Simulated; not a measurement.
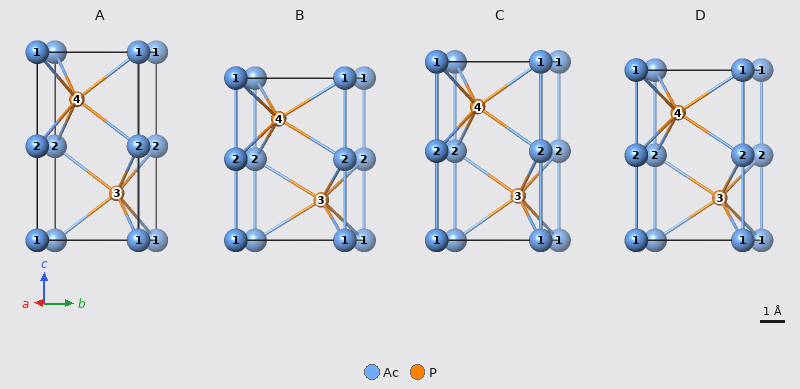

4 geometries from one relaxation of a crystal of AcP (built on the NiAs type) (coarse preliminary run), in shuffled order. A ball-and-stick model of the cell of the calculation, seen from a free direction.

Level of theory: DFT PBE, scalar-relativistic, plane waves, PAW. Set-up: plane-wave cutoff 600 eV; k-point mesh 4 × 4 × 4; occupations gaussian; smearing width 0.05 eV; no spin polarisation; cell relaxed at fixed volume; force threshold 0.04 eV/Å; at most 40 steps.

> Order the frames from highest to lowest energy.

B, D, C, A. They are steps 0, 1, 2, 5, at +347 meV per atom, +163 meV per atom, +47.4 meV per atom relative to the last. The atoms keep their places relative to the cell (all moves are under 0.005 Å). The drawn cell changes at constant volume: a = b 4.959 → 4.605 Å (−7.1 %), c 6.912 → 8.014 Å (+16.0 %). Near-neighbour distances that change, for instance: Ac1–Ac2 3.456 → 4.007 Å, Ac1–P3 3.344 → 3.329 Å. Bond angles that change, for instance: Ac1–P3–Ac2 62.2° → 74.0°, P3–Ac1–P3 95.7° → 87.5°, P3–Ac1–P4 84.3° → 92.5°. The space group stays P6_3/mmc (No. 194). Over 4 accepted moves (5 points after the start) the energy falls by 347 meV per atom. All forces vanish by symmetry, so only the cell relaxes. The pressure goes from −5.73 to −6.59 GPa. The SCF was repeated once at an unchanged geometry on a basis and grid sized afresh for the cell, which shifted the energy by 0.2 meV per atom at most.

Time and hardware: the PBE fixed-volume relaxation behind this (4 atoms in its input) took 31 s of wall time on 2 threads of Intel Xeon Platinum 8488C (Sapphire Rapids). Launch command: `dft run input.yaml --threads 2 --pin off --max-ram 3072MiB --backend cpu --events-out ev --progress --plain --runs-dir out`. The host was shared, and the program was a development build.
